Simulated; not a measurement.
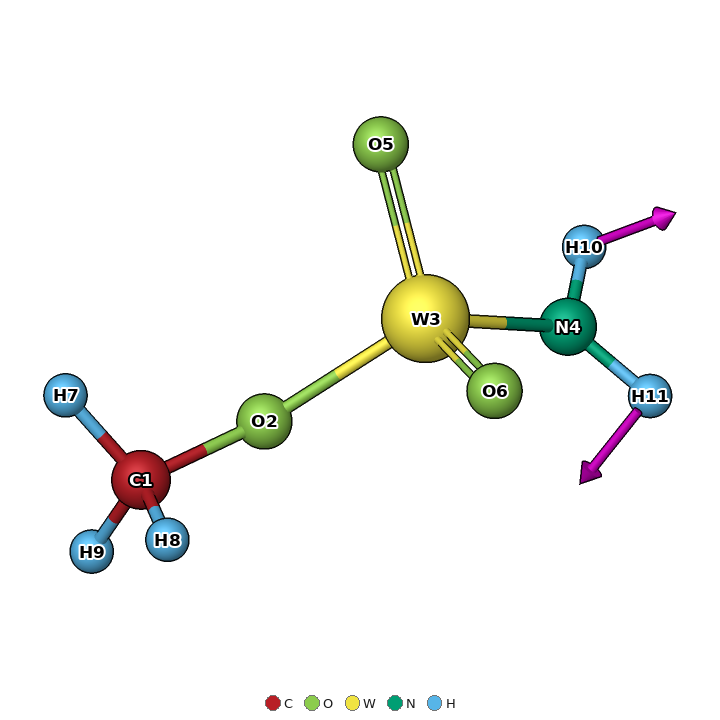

The arrows show one normal mode. Charge 0, singlet. Harmonic vibrations computed with RKS PBE0-D4/def2-TZVP, core potentials on W at a stationary point of the same level.

Q: What kind of motion is it?

A: A torsion or out-of-plane motion in which bond lengths and bond angles hardly change.

Q: At what wavenumber does it lie?

A: 337 cm⁻¹; it is mode 9 of 27 counted from the lowest.

A run of the PBE0-D4/def2-TZVP vibrational analysis behind this (11 atoms in its input) needed 2.1 min (wall time) on 4 threads of Intel Xeon 6975P-C. The host was shared, so the time is rough. The program was a development build.
